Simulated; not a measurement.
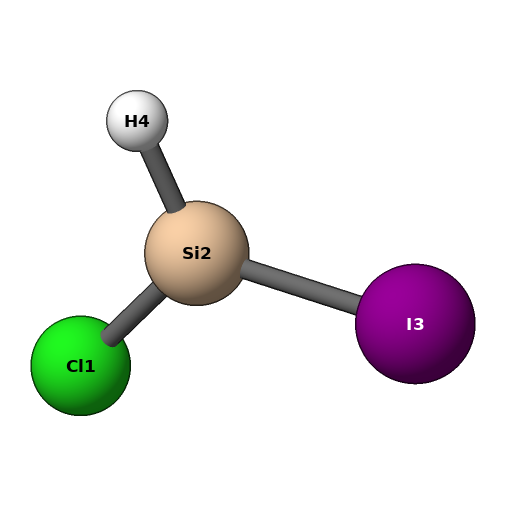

The questions are on Mulliken charges. The species has charge +1 and is a spin singlet. The computed structure is the end point of a PBE0-D4/def2-TZVP optimisation. No frequency run is at hand to confirm it as a minimum. Method: RKS PBE0-D4/def2-TZVP, core potentials on I.

Give the Mulliken charges atom by atom.

```json
{"atom": "Cl1", "value (e)": "0.06"}
{"atom": "Si2", "value (e)": "0.50"}
{"atom": "I3", "value (e)": "0.29"}
{"atom": "H4", "value (e)": "0.15"}
```

Mulliken values depend strongly on the basis set and can even reverse the polarity of a bond.

Cost: the PBE0-D4/def2-TZVP run behind this (4 atoms in its input) needed 13 s of wall time on 2 threads of Arm Neoverse V1. The host was shared with other jobs. The program was a development build.
